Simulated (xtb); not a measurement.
# C2H7FOSi (SMILES C[SiH](O)CF): GFN1-xTB

Aim: the vertical ionisation energy of C2H7FOSi at GFN1-xTB, from 2 runs. 

Program for the calculation: xtb 6.7.1.

5 further runs of the same task are left out: 5 set aside as unsound or not needed.

## Step 1: The structure to begin with

C2H7FOSi has 12 atoms, charge 0, and is taken as a singlet. SMILES: `C[SiH](O)CF`. Geometry: optimised at GFN2-xTB. This is one conformer, not always the lowest.

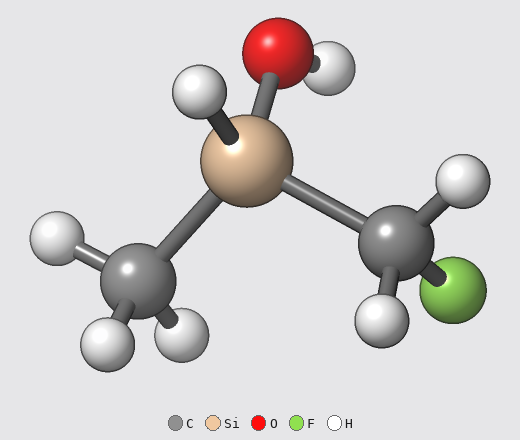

Viewed from a chosen angle; carbon grey, silicon light orange, oxygen red, fluorine green, hydrogen white.

## Step 2: Energy and gradient at GFN1-xTB

Input file struc.xyz:

```xyz
12
start
C     -0.82004     1.07518     0.93750
Si     0.33625    -0.36905     0.51227
O      1.90409     0.05738     0.53046
C     -0.13512    -0.99452    -1.24743
F      0.13076    -0.00061    -2.17994
H     -0.51364     1.55665     1.86160
H     -0.81690     1.83178     0.15554
H     -1.84621     0.74497     1.06484
H      0.29918    -1.48434     1.44961
H      2.27960     0.62745    -0.13697
H     -1.19289    -1.23825    -1.35648
H      0.45192    -1.86174    -1.55698
```

Launch:

```sh
xtb struc.xyz --grad --json --chrg 0 --gfn 1 --parallel 1 > out.txt
```

The program printed:

```text
* xtb version 6.7.1
[...]
          :  # basis functions                  40          :
[...]
          :  # electrons                        32          :
[...]
          :  Hamiltonian                  GFN1-xTB          :
[...]
          :  net charge                          0          :
          :  unpaired electrons                  0          :
[...]
   *** convergence criteria satisfied after 10 iterations ***
[...]
         ::                     SUMMARY                     ::
         :::::::::::::::::::::::::::::::::::::::::::::::::::::
         :: total energy             -19.772265006665 Eh    ::
         :: gradient norm              0.028081315353 Eh/a0 ::
         :: HOMO-LUMO gap              6.859436720765 eV    ::
         ::.................................................::
         :: SCC energy               -19.925356337851 Eh    ::
         :: -> electrostatic           0.054776703468 Eh    ::
         :: repulsion energy           0.156742101468 Eh    ::
         :: dispersion energy         -0.003650770282 Eh    ::
         :: halogen bond corr.         0.000000000000 Eh    ::
         :: add. restraining           0.000000000000 Eh    ::
         :: total charge              -0.000000000000 e     ::
         :::::::::::::::::::::::::::::::::::::::::::::::::::::
[...]
        16        2.0000           -0.4206363             -11.4461 (HOMO)
        17                         -0.1685566              -4.5867 (LUMO)
[...]
     #   Z sym  total        # sym  WBO       # sym  WBO       # sym  WBO
 ---------------------------------------------------------------------------
     1   6 C    3.955 --     2 Si   1.043     8 H    0.950     6 H    0.944
                             7 H    0.939
     2  14 Si   4.588 --     3 O    1.383     1 C    1.043     4 C    0.940
                             9 H    0.928
     3   8 O    2.255 --     2 Si   1.383    10 H    0.820
     4   6 C    3.794 --    11 H    0.958    12 H    0.952     2 Si   0.940
                             5 F    0.872
     5   9 F    0.994 --     4 C    0.872
     6   1 H    0.999 --     1 C    0.944
     7   1 H    0.998 --     1 C    0.939
     8   1 H    0.999 --     1 C    0.950
     9   1 H    0.993 --     2 Si   0.928
    10   1 H    0.860 --     3 O    0.820
[...]
          | TOTAL ENERGY              -19.772265006665 Eh   |
          | GRADIENT NORM               0.028081315353 Eh/α |
          | HOMO-LUMO GAP               6.859436720765 eV   |
           -------------------------------------------------
[...]
```

Standard error:

```text
normal termination of xtb
```

Wall time 0.035 s (1 thread of Intel Xeon Platinum 8559C (Emerald Rapids), shared host).

## Step 3: The doublet cation at the same level

Input file input.inp:

```
$scc
   guess=goedecker
$end
```

Input file mol.json:

```json
{
 "schema_name": "qcschema_molecule",
 "schema_version": 2,
 "symbols": [
  "C",
  "Si",
  "O",
  "C",
  "F",
  "H",
  "H",
  "H",
  "H",
  "H",
  "H",
  "H"
 ],
 "geometry": [
  -1.54965101,
  2.03179573,
  1.77161824,
  0.63542041,
  -0.69740343,
  0.96805,
  3.59820862,
  0.10843249,
  1.00242412,
  -0.25533979,
  -1.87937043,
  -2.35730106,
  0.24710059,
  -0.00115273,
  -4.11948957,
  -0.97063893,
  2.94164217,
  3.51791415,
  -1.54371727,
  3.46156252,
  0.293928,
  -3.48883127,
  1.40778927,
  2.01225597,
  0.56536826,
  -2.80499608,
  2.73936589,
  4.30781967,
  1.18570866,
  -0.25883579,
  -2.2542354,
  -2.33995337,
  -2.56337569,
  0.85400503,
  -3.51817872,
  -2.94226578
 ],
 "molecular_charge": 1,
 "molecular_multiplicity": 2
}
```

Launch:

```sh
xtb mol.json --json --grad -I input.inp --gfn 1 > xtb.out
```

The program printed:

```text
* xtb version 6.7.1
[...]
          :  # basis functions                  40          :
[...]
          :  # electrons                        31          :
[...]
          :  Hamiltonian                  GFN1-xTB          :
[...]
          :  net charge                          1          :
          :  unpaired electrons                  0          :
[...]
   *** convergence criteria satisfied after 17 iterations ***
[...]
         ::                     SUMMARY                     ::
         :::::::::::::::::::::::::::::::::::::::::::::::::::::
         :: total energy             -19.240405036296 Eh    ::
         :: gradient norm              0.079919061217 Eh/a0 ::
         :: HOMO-LUMO gap              7.154099704872 eV    ::
         ::.................................................::
         :: SCC energy               -19.393496366810 Eh    ::
         :: -> electrostatic           0.135531647183 Eh    ::
         :: repulsion energy           0.156742100796 Eh    ::
         :: dispersion energy         -0.003650770282 Eh    ::
         :: halogen bond corr.         0.000000000000 Eh    ::
         :: add. restraining           0.000000000000 Eh    ::
         :: total charge               1.000000000000 e     ::
         :::::::::::::::::::::::::::::::::::::::::::::::::::::
[...]
        16        1.0593           -0.6417632             -17.4633 (HOMO)
        17                         -0.3788549             -10.3092 (LUMO)
[...]
     #   Z sym  total        # sym  WBO       # sym  WBO       # sym  WBO
 ---------------------------------------------------------------------------
     1   6 C    3.860 --     8 H    0.932     7 H    0.922     6 H    0.913
                             2 Si   0.874
     2  14 Si   4.306 --     3 O    1.485     9 H    0.885     1 C    0.874
                             4 C    0.722
     3   8 O    2.333 --     2 Si   1.485    10 H    0.782
     4   6 C    3.696 --     5 F    0.971    11 H    0.934    12 H    0.917
                             2 Si   0.722
     5   9 F    1.161 --     4 C    0.971
     6   1 H    0.983 --     1 C    0.913
     7   1 H    0.986 --     1 C    0.922
     8   1 H    0.988 --     1 C    0.932
     9   1 H    0.957 --     2 Si   0.885
    10   1 H    0.824 --     3 O    0.782
[...]
          | TOTAL ENERGY              -19.240405036296 Eh   |
          | GRADIENT NORM               0.079919061217 Eh/α |
          | HOMO-LUMO GAP               7.154099704872 eV   |
           -------------------------------------------------
[...]
```

Standard error:

```text
normal termination of xtb
```

Wall time 0.039 s (1 thread of Intel Xeon Platinum 8559C (Emerald Rapids), shared host).

## Step 4: Summary of results

At GFN1-xTB:

| quantity | value |
| --- | --- |
| singlet C2H7FOSi: total energy | -19.77227 Eh |
| singlet C2H7FOSi: dipole moment | 0.65 D |
| singlet C2H7FOSi: HOMO energy | -11.45 eV |
| singlet C2H7FOSi: LUMO energy | -4.59 eV |
| singlet C2H7FOSi: HOMO–LUMO gap | 6.86 eV |
| singlet C2H7FOSi: dispersion energy | -9.59 kJ/mol |
| singlet C2H7FOSi: largest force on an atom | 0.682 eV/Å |
| doublet cation: total energy | -19.24041 Eh |
| doublet cation: HOMO energy (partly filled) | -17.46 eV |
| doublet cation: LUMO energy | -10.31 eV |
| doublet cation: dispersion energy | -9.59 kJ/mol |
| doublet cation: largest force on an atom | 2.324 eV/Å |
| vertical ionisation energy (to the doublet cation) | 14.473 eV |

**Reading.** The vertical ionisation energy comes to 14.47 eV (334 kcal/mol). The largest force (singlet C2H7FOSi) is 0.68 eV/Å: the shape isn't a stationary point for this species at this level. No empirical shift is applied, and without it xTB methods put this difference several eV too high. Mulliken charges (singlet C2H7FOSi) run from -0.51 on O3 to +0.38 on H10. Mulliken charges (doublet cation) run from -0.46 on O3 to +0.54 on Si2.
